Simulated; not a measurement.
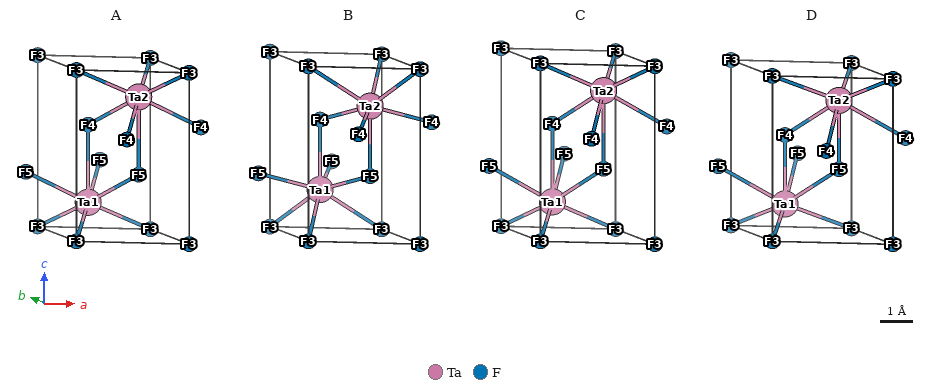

4 geometries from one relaxation of crystalline Ta2F3 (built on the A-type sesquioxide_164 type) (coarse preliminary run), in shuffled order. The picture is a ball-and-stick view of the cell of the calculation, seen from a free direction.

Case: A-type sesquioxide type (P-3m1, No. 164).

These are results of DFT PBE, scalar-relativistic, plane waves, PAW, not measurements. Set-up: plane-wave cutoff 420 eV; k-point mesh 6 × 6 × 4; occupations gaussian; smearing width 0.1 eV; no spin polarisation; cell and atoms relaxed; force threshold 0.04 eV/Å; at most 70 steps.

Put them in the order of the run, from the start to the converged end.

Answer. B, A, C, D. They are steps 0, 2, 4, 18, at +587 meV per atom, +64.5 meV per atom, +22.0 meV per atom relative to the last. After 12 accepted moves (18 points after the start) the energy has fallen by 587 meV per atom. Largest force component: 3.9 eV/Å at the start, 0.025 eV/Å at the end. Pressure: 8.84 GPa at the start and −0.01 GPa at the end. The line search rejected the trial steps at points 15, 16 of the run. At 4 points the geometry stayed and the basis and grid were re-selected for the new cell (energy shift of 7.0 meV per atom at most each time). The largest moves relative to the cell, 0.41 Å, are those of Ta1 and Ta2. Ta1 goes along −c. Largest moves by element: Ta 0.41 Å, F 0.32 Å. Cell: a = b 3.617 → 3.902 Å (+7.9 %), c 5.627 → 5.320 Å (−5.5 %). Volume +10.0 %. Near-neighbour distances that change, for instance: Ta1–Ta2 3.459 → 2.878 Å, Ta1–F5 2.178 → 2.608 Å, Ta1–F3 2.502 → 2.424 Å, Ta1–F4 2.251 → 2.214 Å. New bonds form: Ta1–Ta2 (3.46 → 2.88 Å). Among the angles between lasting bonds that change: Ta2–F4–Ta2 112.3° → 96.8°, Ta1–F3–Ta1 92.6° → 107.2°, Ta1–F3–Ta2 87.4° → 72.8°. The space group stays P-3m1 (No. 164).

Limits of the set-up: an odd number of electrons was run without spin polarisation, which fails if the electron would localise.

The PBE cell relaxation behind this (5 atoms in its input) needed 70 s of wall time on one thread of Intel Xeon at 2.7 GHz, with a peak memory of 0.39 GiB. Command: `dft run input.yaml --threads 1 --pin off --max-ram 2560MiB --backend cpu --events-out ev --progress --plain --runs-dir out`. The host was shared, and the program was a development build.
